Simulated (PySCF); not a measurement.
# Single-point calculation of C6H10O

- system: C6H10O, SMILES O=C1CCCCC1
- method: revPBE/6-31G*, RKS (PySCF 2.14.0)

The geometry comes from this level: PBE0-D4/def2-TZVP.

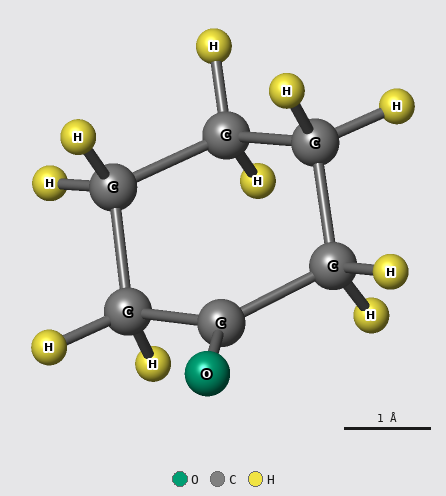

Fig. 1: The structure (ball-and-stick view, seen at a tilt). Bond lengths as drawn: C–C 1.51 to 1.53 Å, C–H 1.09 to 1.10 Å and C–O 1.21 Å.

The input (job.py)
```python
from pyscf import gto, dft

mol = gto.M(
    atom='''
O     -0.707050    -1.990720     1.679970
C     -0.276090    -1.006960     1.130500
C      1.071500    -0.983390     0.450670
C      0.978940    -0.413050    -0.965140
C      0.278700     0.937220    -0.977400
C     -1.107560     0.839550    -0.358990
C     -1.047750     0.288870     1.066330
H      1.486080    -1.992120     0.464880
H      1.728570    -0.341250     1.052020
H      1.980680    -0.333630    -1.395730
H      0.422850    -1.114500    -1.597710
H      0.207870     1.314750    -2.001370
H      0.878510     1.664790    -0.416230
H     -1.599670     1.815780    -0.355610
H     -1.731180     0.178640    -0.971940
H     -2.039630     0.124490     1.489130
H     -0.524770     1.011520     1.706640
''',
    verbose=3,
    basis='6-31g*',
    max_memory=1860,
)

mf = dft.RKS(mol, xc='revpbe')
mf.conv_tol = 1e-10
mf.grids.level = 5
mf.kernel()
if not mf.converged:
    mf = mf.newton().run(mf.mo_coeff, mf.mo_occ)

energy = mf.e_tot
print('E(%s) = %.9f' % ('REVPBE', energy))
```

Machine: 1 thread of Intel Xeon (Granite Rapids), 32 GiB of memory available, shared host.

Command:
```bash
OMP_NUM_THREADS=1 python job.py
```

What the program printed
```
converged SCF energy = -309.785783011188
E(REVPBE) = -309.785783011
```

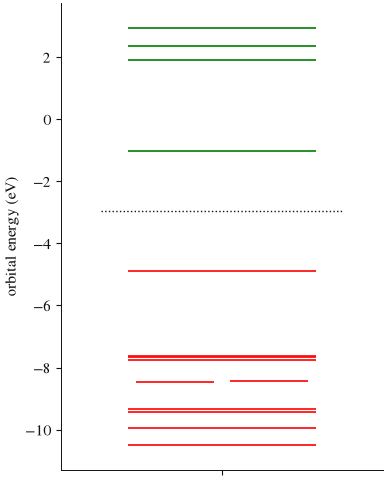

Fig. 2: Orbital energies near the frontier; the dotted line parts filled from empty levels, and levels within 0.02 eV of each other stand side by side. Highest filled −4.91 eV, lowest empty −1.03 eV, 3.88 eV apart.

Key numbers

```json
{"quantity": "outcome", "value": "converged"}
{"quantity": "total energy", "value": "−309.785783 hartree"}
{"quantity": "basis functions", "value": "118"}
{"quantity": "HOMO", "value": "−4.91 eV"}
{"quantity": "LUMO", "value": "−1.03 eV"}
{"quantity": "dipole moment", "value": "2.89 D"}
{"quantity": "wall time", "value": "34 s"}
{"quantity": "peak memory", "value": "0.68 GiB"}
```
